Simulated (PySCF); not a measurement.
**UB2PLYP/STO-3G run of MgCl (SMILES [Mg][Cl])**

Aim: the energy change on altering one bond length of MgCl at UB2PLYP/STO-3G, from 2 runs. The job is set up through a Python script.

Program for the calculation: PySCF 2.14.0.

10 further runs of the same task are left out: 10 set aside as unsound or not needed.

**1. Starting point**

MgCl: 2 atoms, total charge 0, spin state doublet. As SMILES, `[Mg][Cl]`. Geometry: relaxed at PBE0-D4/def2-TZVP.

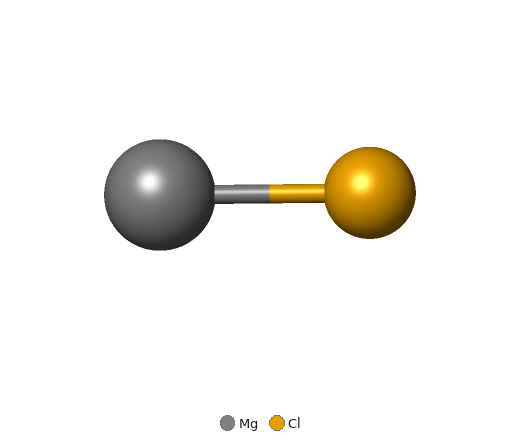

Viewed from a chosen angle; magnesium grey, chlorine amber.

**2. The energy at UB2PLYP/STO-3G**

File run.py:

```python
from pyscf import gto, dft, mp

mol = gto.M(
    atom='Mg 0.955300 -0.365300 0.475300; Cl -0.925900 0.305200 -0.471200',
    verbose=3,
    charge=0,
    basis='sto-3g',
    spin=1,
    max_memory=1860,
)

ks = dft.UKS(mol, xc='0.53*HF + 0.47*B88, 0.73*LYP')
ks.conv_tol = 1e-10
ks.grids.level = 5
ks.kernel()
if not ks.converged:
    ks = ks.newton().run(ks.mo_coeff, ks.mo_occ)

pt = mp.MP2(ks, frozen=6).run()
e_final = ks.e_tot + 0.27 * pt.e_corr
print('PT2 part  %.8f' % (0.27 * pt.e_corr))
print('E(%s) = %.9f' % ('B2PLYP', e_final))
```

Command:

```bash
OMP_NUM_THREADS=1 python run.py
```

The program printed:

```text
WARN: HOMO -0.0783922985674876 >= LUMO -0.0783922985674878

converged SCF energy = -652.491319222891  <S^2> = 0.75072361  2S+1 = 2.0007235
E(UMP2) = -652.521546667175  E_corr = -0.0302274442840452
E(SCS-UMP2) = -652.521006945941  E_corr = -0.0296877230495996
PT2 part  -0.00816141
E(B2PLYP) = -652.499480633
```

It took 1.8 s on 1 thread of Arm Neoverse V2, shared host; peak memory 0.18 GiB.

**3. The distorted shape, same level**

File input.py:

```python
from pyscf import gto, dft, mp

mol = gto.M(
    atom='Mg 1.331568 -0.499410 0.664614; Cl -0.925900 0.305200 -0.471200',
    max_memory=1860,
    spin=1,
    basis='sto-3g',
    charge=0,
    verbose=3,
)

myscf = dft.UKS(mol, xc='0.53*HF + 0.47*B88, 0.73*LYP')
myscf.conv_tol = 1e-10
myscf.grids.level = 5
myscf.kernel()
if not myscf.converged:
    myscf = myscf.newton().run(myscf.mo_coeff, myscf.mo_occ)

pt = mp.MP2(myscf, frozen=6).run()
etot = myscf.e_tot + 0.27 * pt.e_corr
print('PT2 part  %.8f' % (0.27 * pt.e_corr))
print(f'total energy: {etot:.8f} hartree')
```

Command:

```bash
OMP_NUM_THREADS=1 python input.py
```

The program printed:

```text
WARN: HOMO -0.117573419991908 >= LUMO -0.117573419991907

converged SCF energy = -652.453382676146  <S^2> = 0.75199472  2S+1 = 2.0019937
E(UMP2) = -652.483691066631  E_corr = -0.0303083904853622
E(SCS-UMP2) = -652.483782210129  E_corr = -0.0303995339832416
PT2 part  -0.00818327
total energy: -652.46156594 hartree
```

It took 2 s on 1 thread of Arm Neoverse V2, shared host; peak memory 0.18 GiB.

**4. What came out**

Level: UB2PLYP/STO-3G, 6 core orbitals frozen.

| quantity | value |
| --- | --- |
| first shape: total energy | -652.49948 Eh |
| first shape: dipole moment (SCF part) | 6.18 D |
| first shape: HOMO energy (SCF part's orbitals) (highest over α and β) | -2.14 eV |
| first shape: LUMO energy (SCF part's orbitals) (lowest over α and β) | 4.39 eV |
| first shape: ⟨S²⟩ | 0.751 |
| distorted shape: total energy | -652.46157 Eh |
| distorted shape: dipole moment (SCF part) | 8.38 D |
| distorted shape: HOMO energy (SCF part's orbitals) (highest over α and β) | -2.99 eV |
| distorted shape: LUMO energy (SCF part's orbitals) (lowest over α and β) | 2.84 eV |
| distorted shape: ⟨S²⟩ | 0.752 |
| energy change with the Mg1–Cl2 bond stretched from 2.210 to 2.652 Å | 1.032 eV |

**Reading.** With the Mg1–Cl2 bond stretched from 2.210 to 2.652 Å the energy rises by 1.03 eV (24 kcal/mol). The first shape isn't relaxed at this level, so the change isn't measured from a minimum. The minimal basis adds a large error of its own.
